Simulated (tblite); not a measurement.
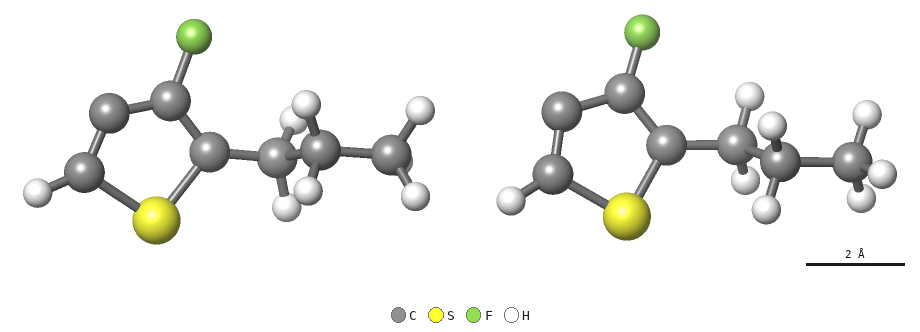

Two geometries of C7H8FS (multiplicity 2), drawn at one scale. One is the start of a relaxation, the other its converged end. The picture is a ball-and-stick view, seen face on.

All numbers below come from GFN2-xTB geometry optimisation, gas phase in tblite 0.8.0. 

Which of the two is the end point?

The right one is the relaxed one. The largest move after the best rigid fit is that of an H atom, 0.82 Å. By element the largest moves are H 0.82 Å, F 0.53 Å, S 0.37 Å, C 0.31 Å. Among the contacts that change: C–S 1.852 → 1.762 Å, C–C 1.333 → 1.403 Å, C–F 1.404 → 1.340 Å, C–S 1.793 → 1.740 Å. Bond angles that change, for instance: S–C–C 99.3° → 109.0°, S–C–C 102.0° → 110.3°, C–C–H 116.1° → 108.6°. Among other motions, torsion angles change about C–C by about 60°, C–C by about 35°. Over 155 geometry steps the energy falls by 0.872 eV. The run took 1.2 s on 1 thread of Arm Neoverse V1, with other jobs on the host.
